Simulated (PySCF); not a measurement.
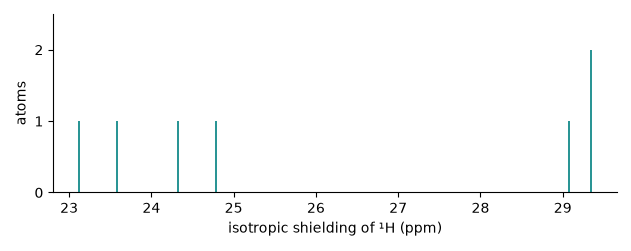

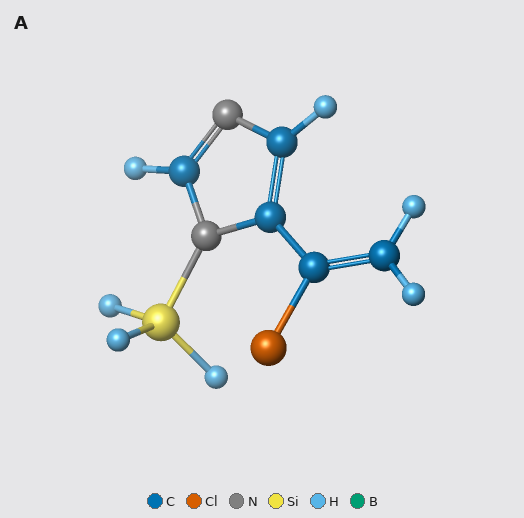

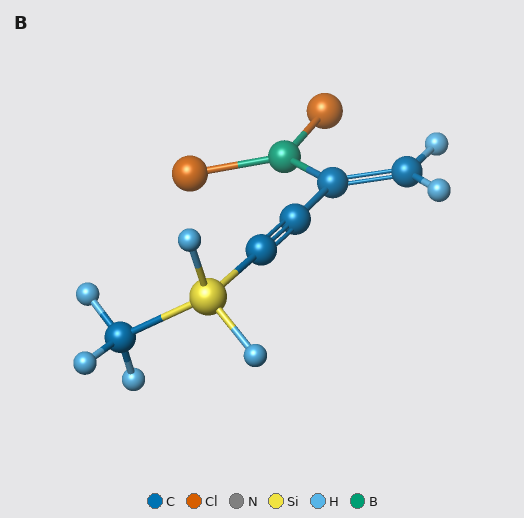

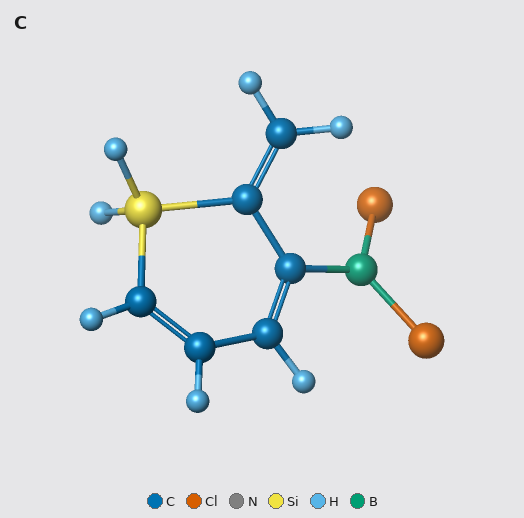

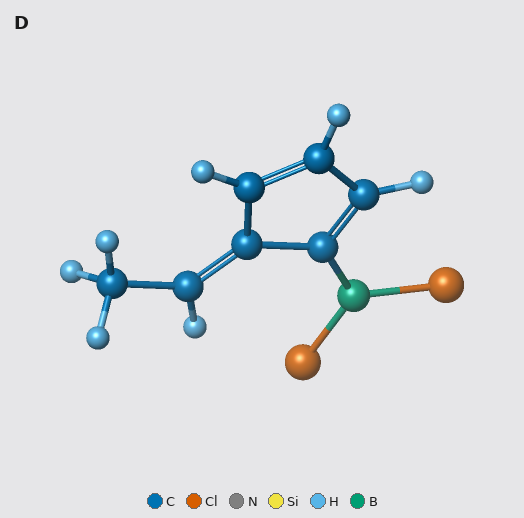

The sticks are computed shieldings of one of the molecules, for one fixed geometry (GFN2-xTB) with near-equal lines merged to their mean. Low shielding means a high chemical shift. Method: GIAO PBE0/pcSseg-1 NMR shielding, non-relativistic, gas phase (PySCF 2.14.0).

**Which molecule gives this pattern?**

D, `C/C=C1\C=CC=C1B(Cl)Cl`. Its 7 H atoms give lines at 23.12, 23.58, 24.32, 24.78, 29.08, 29.34 (2 atoms) ppm.

The geometry is semi-empirical. Around B, Si such bond lengths and angles can be off by a tenth of an ångström or more and by several degrees, and values that hang on the shape move with them.

Run times: 4 timed runs behind this (PBE0/pcSseg-1 NMR shielding; inputs of 16 to 17 atoms) took 35 to 82 s of wall time each, on one thread of Arm Neoverse V1 or Arm Neoverse V2. The hosts were shared with other jobs, which can slow a run.
